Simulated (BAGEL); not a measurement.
# doublet [C4H10]+: levels of theory compared

Aim: a comparison of 3 runs (ROHF/6-31G*, UHF/6-31G*, ROHF/cc-pVDZ) of doublet [C4H10]+. 

Program for the calculation: BAGEL 1.2.2.

## Step 1: The structure to begin with

[C4H10]+ has 14 atoms, charge +1, and is taken as a doublet. SMILES of the parent species: `CC(C)C`. Geometry: relaxed at PBE0-D4/def2-TZVP. That shape belongs to the parent species and isn't relaxed for this state.

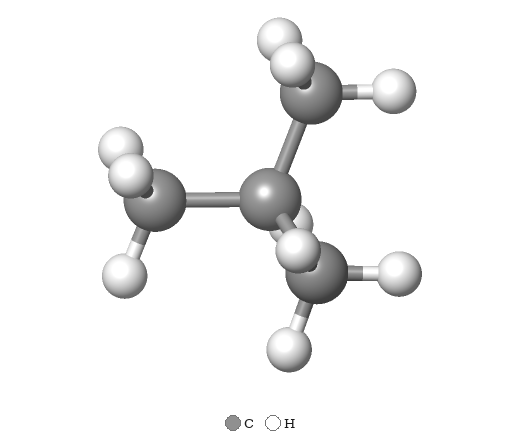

The structure, seen from a chosen angle (carbon grey, hydrogen white).

## Step 2: The energy at ROHF/6-31G(d) (density fitting with cc-pvqz-jkfit, spherical functions) (run 1)

File job.json:

```json
{ "bagel" : [

{
  "title" : "molecule",
  "basis" : "6-31gs.json",
  "df_basis" : "cc-pvqz-jkfit",
  "angstrom" : true,
  "geometry" : [
    { "atom" : "C", "xyz" : [      -0.528370,       1.080000,      -0.808920 ] },
    { "atom" : "C", "xyz" : [      -0.330970,      -0.011520,       0.232700 ] },
    { "atom" : "C", "xyz" : [       0.860230,       0.298630,       1.127250 ] },
    { "atom" : "C", "xyz" : [      -0.175300,      -1.373170,      -0.428410 ] },
    { "atom" : "H", "xyz" : [      -1.399880,       0.879150,      -1.437500 ] },
    { "atom" : "H", "xyz" : [      -0.669220,       2.057790,      -0.340860 ] },
    { "atom" : "H", "xyz" : [       0.345540,       1.148760,      -1.465090 ] },
    { "atom" : "H", "xyz" : [      -1.228540,      -0.042820,       0.863800 ] },
    { "atom" : "H", "xyz" : [       1.782960,       0.340450,       0.539160 ] },
    { "atom" : "H", "xyz" : [       0.991830,      -0.466790,       1.896530 ] },
    { "atom" : "H", "xyz" : [       0.742690,       1.262900,       1.628620 ] },
    { "atom" : "H", "xyz" : [      -0.061790,      -2.167040,       0.314470 ] },
    { "atom" : "H", "xyz" : [       0.711290,      -1.390300,      -1.070820 ] },
    { "atom" : "H", "xyz" : [      -1.040470,      -1.616040,      -1.050900 ] }
  ]
},

{
  "title" : "rohf",
  "charge" : 1,
  "nopen" : 1
},

{
  "title" : "print",
  "file" : "orbitals.molden",
  "orbitals" : true
}

]}
```

The basis set 6-31G* is read from a file made from the Basis Set Exchange's data (not shown).

Started as:

```bash
$ BAGEL_NUM_THREADS=1 BAGEL job.json > job.out
```

The program printed:

```text
* using 1 threads per process

  ===============================================================
  ===============================================================

  *** Geometry ***

  { "atom" : "C", "xyz" : [     -0.998475,      2.040904,     -1.528637 ] },
  { "atom" : "C", "xyz" : [     -0.625443,     -0.021770,      0.439739 ] },
  { "atom" : "C", "xyz" : [      1.625599,      0.564329,      2.130194 ] },
  { "atom" : "C", "xyz" : [     -0.331269,     -2.594915,     -0.809578 ] },
  { "atom" : "H", "xyz" : [     -2.645390,      1.661353,     -2.716481 ] },
  { "atom" : "H", "xyz" : [     -1.264643,      3.888660,     -0.644132 ] },
[... 6 lines of this table left out ...]
  { "atom" : "H", "xyz" : [      1.344143,     -2.627286,     -2.023557 ] },
  { "atom" : "H", "xyz" : [     -1.966203,     -3.053873,     -1.985913 ] },

  Number of auxiliary basis functions:      934

  Since a DF basis is specified, we compute 2- and 3-index integrals:
    o Being stored without compression. Storage requirement is 0.043 GB

  Number of basis functions:       76
  Number of electrons      :       34

    * METHOD: MOLECULE                             1.74

  *** Open-shell HF ***

  === Nuclear Repulsion ===
   135.0658271469

      * DIIS with orbital gradients will be used.

  === ROHF iteration (6-31gs.json) ===
      0       -156.77310058          0.02756063           0.37
      1       -156.86659654          0.00835839           0.37
      2       -156.87607607          0.00358193           0.37
      3       -156.87833050          0.00168585           0.37
      4       -156.87942236          0.00098204           0.37
      5       -156.88003074          0.00045645           0.37
[... 13 lines of this table left out ...]
     19       -156.88038318          0.00000001           0.37
     20       -156.88038318          0.00000001           0.37
    * SCF iteration converged.

    * S^2 (ROHF) is 0.7500

    * Permanent dipole moment:
           (    0.307364,     0.010739,    -0.216085) a.u.

    * METHOD: ROHF                                 8.17

    * METHOD: PRINT                                0.03

  ===============================================================
```

It took 10 s on 1 thread of Arm Neoverse N1, shared host; peak memory 0.17 GiB.

## Step 3: The energy at UHF/6-31G(d) (density fitting with cc-pvqz-jkfit, spherical functions) (run 2)

File calc.json:

```json
{ "bagel": [

{
  "title": "molecule",
  "basis": "6-31gs.json",
  "df_basis": "cc-pvqz-jkfit",
  "angstrom": true,
  "geometry": [
    { "atom": "C", "xyz": [      -0.528370,       1.080000,      -0.808920 ] },
    { "atom": "C", "xyz": [      -0.330970,      -0.011520,       0.232700 ] },
    { "atom": "C", "xyz": [       0.860230,       0.298630,       1.127250 ] },
    { "atom": "C", "xyz": [      -0.175300,      -1.373170,      -0.428410 ] },
    { "atom": "H", "xyz": [      -1.399880,       0.879150,      -1.437500 ] },
    { "atom": "H", "xyz": [      -0.669220,       2.057790,      -0.340860 ] },
    { "atom": "H", "xyz": [       0.345540,       1.148760,      -1.465090 ] },
    { "atom": "H", "xyz": [      -1.228540,      -0.042820,       0.863800 ] },
    { "atom": "H", "xyz": [       1.782960,       0.340450,       0.539160 ] },
    { "atom": "H", "xyz": [       0.991830,      -0.466790,       1.896530 ] },
    { "atom": "H", "xyz": [       0.742690,       1.262900,       1.628620 ] },
    { "atom": "H", "xyz": [      -0.061790,      -2.167040,       0.314470 ] },
    { "atom": "H", "xyz": [       0.711290,      -1.390300,      -1.070820 ] },
    { "atom": "H", "xyz": [      -1.040470,      -1.616040,      -1.050900 ] }
  ]
},

{
  "title": "uhf",
  "charge": 1,
  "nopen": 1
},

{
  "title": "print",
  "file": "orbitals.molden",
  "orbitals": true
}

]}
```

The basis set 6-31G* is read from a file made from the Basis Set Exchange's data (not shown).

Started as:

```bash
$ BAGEL_NUM_THREADS=1 BAGEL calc.json > calc.out
```

The program printed:

```text
* using 1 threads per process

  ===============================================================
  ===============================================================

  *** Geometry ***

  { "atom" : "C", "xyz" : [     -0.998475,      2.040904,     -1.528637 ] },
  { "atom" : "C", "xyz" : [     -0.625443,     -0.021770,      0.439739 ] },
  { "atom" : "C", "xyz" : [      1.625599,      0.564329,      2.130194 ] },
  { "atom" : "C", "xyz" : [     -0.331269,     -2.594915,     -0.809578 ] },
  { "atom" : "H", "xyz" : [     -2.645390,      1.661353,     -2.716481 ] },
  { "atom" : "H", "xyz" : [     -1.264643,      3.888660,     -0.644132 ] },
[... 6 lines of this table left out ...]
  { "atom" : "H", "xyz" : [      1.344143,     -2.627286,     -2.023557 ] },
  { "atom" : "H", "xyz" : [     -1.966203,     -3.053873,     -1.985913 ] },

  Number of auxiliary basis functions:      934

  Since a DF basis is specified, we compute 2- and 3-index integrals:
    o Being stored without compression. Storage requirement is 0.043 GB

  Number of basis functions:       76
  Number of electrons      :       34

    * METHOD: MOLECULE                             1.74

  *** Open-shell HF ***

  === Nuclear Repulsion ===
   135.0658271469

      * DIIS with orbital gradients will be used.

  === UHF iteration (6-31gs.json) ===
      0       -156.77310058          0.02756063           0.37
      1       -156.87128769          0.00829783           0.37
      2       -156.88162697          0.00345438           0.37
      3       -156.88383770          0.00158692           0.37
      4       -156.88497220          0.00085502           0.36
      5       -156.88548470          0.00033926           0.37
[... 16 lines of this table left out ...]
     22       -156.88555719          0.00000002           0.37
     23       -156.88555719          0.00000001           0.37
    * SCF iteration converged.

    * S^2 (UHF) is 0.7626

    * Permanent dipole moment:
           (    0.287276,     0.010142,    -0.201885) a.u.

    * METHOD: UHF                                  9.27

    * METHOD: PRINT                                0.03

  ===============================================================
```

It took 11 s on 1 thread of Arm Neoverse N1, shared host; peak memory 0.17 GiB.

## Step 4: A single-point energy at ROHF/cc-pVDZ (density fitting with cc-pvqz-jkfit) (run 3)

File calc.json:

```json
{ "bagel": [

{
  "title": "molecule",
  "basis": "cc-pvdz.json",
  "df_basis": "cc-pvqz-jkfit",
  "angstrom": true,
  "geometry": [
    { "atom": "C", "xyz": [   -0.528370,    1.080000,   -0.808920 ] },
    { "atom": "C", "xyz": [   -0.330970,   -0.011520,    0.232700 ] },
    { "atom": "C", "xyz": [    0.860230,    0.298630,    1.127250 ] },
    { "atom": "C", "xyz": [   -0.175300,   -1.373170,   -0.428410 ] },
    { "atom": "H", "xyz": [   -1.399880,    0.879150,   -1.437500 ] },
    { "atom": "H", "xyz": [   -0.669220,    2.057790,   -0.340860 ] },
    { "atom": "H", "xyz": [    0.345540,    1.148760,   -1.465090 ] },
    { "atom": "H", "xyz": [   -1.228540,   -0.042820,    0.863800 ] },
    { "atom": "H", "xyz": [    1.782960,    0.340450,    0.539160 ] },
    { "atom": "H", "xyz": [    0.991830,   -0.466790,    1.896530 ] },
    { "atom": "H", "xyz": [    0.742690,    1.262900,    1.628620 ] },
    { "atom": "H", "xyz": [   -0.061790,   -2.167040,    0.314470 ] },
    { "atom": "H", "xyz": [    0.711290,   -1.390300,   -1.070820 ] },
    { "atom": "H", "xyz": [   -1.040470,   -1.616040,   -1.050900 ] }
  ]
},
{
  "title": "rohf",
  "charge": 1,
  "nopen": 1
},
{
  "title": "print",
  "file": "orbitals.molden",
  "orbitals": true
}

]}
```

The basis set cc-pVDZ is read from a file made from the Basis Set Exchange's data (not shown).

Started as:

```bash
$ BAGEL_NUM_THREADS=1 BAGEL calc.json > calc.out
```

The program printed:

```text
* using 1 threads per process

  ===============================================================
  ===============================================================

  *** Geometry ***

  { "atom" : "C", "xyz" : [     -0.998475,      2.040904,     -1.528637 ] },
  { "atom" : "C", "xyz" : [     -0.625443,     -0.021770,      0.439739 ] },
  { "atom" : "C", "xyz" : [      1.625599,      0.564329,      2.130194 ] },
  { "atom" : "C", "xyz" : [     -0.331269,     -2.594915,     -0.809578 ] },
  { "atom" : "H", "xyz" : [     -2.645390,      1.661353,     -2.716481 ] },
  { "atom" : "H", "xyz" : [     -1.264643,      3.888660,     -0.644132 ] },
[... 6 lines of this table left out ...]
  { "atom" : "H", "xyz" : [      1.344143,     -2.627286,     -2.023557 ] },
  { "atom" : "H", "xyz" : [     -1.966203,     -3.053873,     -1.985913 ] },

  Number of auxiliary basis functions:      934

  Since a DF basis is specified, we compute 2- and 3-index integrals:
    o Being stored without compression. Storage requirement is 0.084 GB

  Number of basis functions:      106
  Number of electrons      :       34

    * METHOD: MOLECULE                             1.94

  *** Open-shell HF ***

  === Nuclear Repulsion ===
   135.0658271469

      * DIIS with orbital gradients will be used.

  === ROHF iteration (cc-pvdz.json) ===
      0       -156.73394878          0.02225247           0.55
      1       -156.87447851          0.00844294           0.56
      2       -156.88999722          0.00361856           0.56
      3       -156.89329137          0.00137924           0.57
      4       -156.89450920          0.00072680           0.56
      5       -156.89507827          0.00042981           0.56
[... 12 lines of this table left out ...]
     18       -156.89550550          0.00000001           0.56
     19       -156.89550550          0.00000001           0.56
    * SCF iteration converged.

    * S^2 (ROHF) is 0.7500

    * Permanent dipole moment:
           (    0.299436,     0.010453,    -0.210519) a.u.

    * METHOD: ROHF                                11.74

    * METHOD: PRINT                                0.05

  ===============================================================
```

Run time: 14 s. Hardware: 1 thread of Arm Neoverse N1, shared host; peak memory 0.24 GiB.

## Step 5: All runs side by side

```csv
run,level,energy (Eh),⟨S²⟩,wall time
1,"ROHF/6-31G* (density fitting with cc-pvqz-jkfit, spherical functions)",-156.880383,0.750,10 s
2,"UHF/6-31G* (density fitting with cc-pvqz-jkfit, spherical functions)",-156.885557,0.763,11 s
3,ROHF/cc-pVDZ (density fitting with cc-pvqz-jkfit),-156.895506,0.750,14 s
```

## Step 6: What came out

| quantity | value |
| --- | --- |
| run 3: total energy | -156.89551 Eh |
| run 3: ⟨S²⟩ | 0.750 |

In words: Over the runs the total energy spans 0.411 eV. All runs together took 36 s, the longest 14 s.
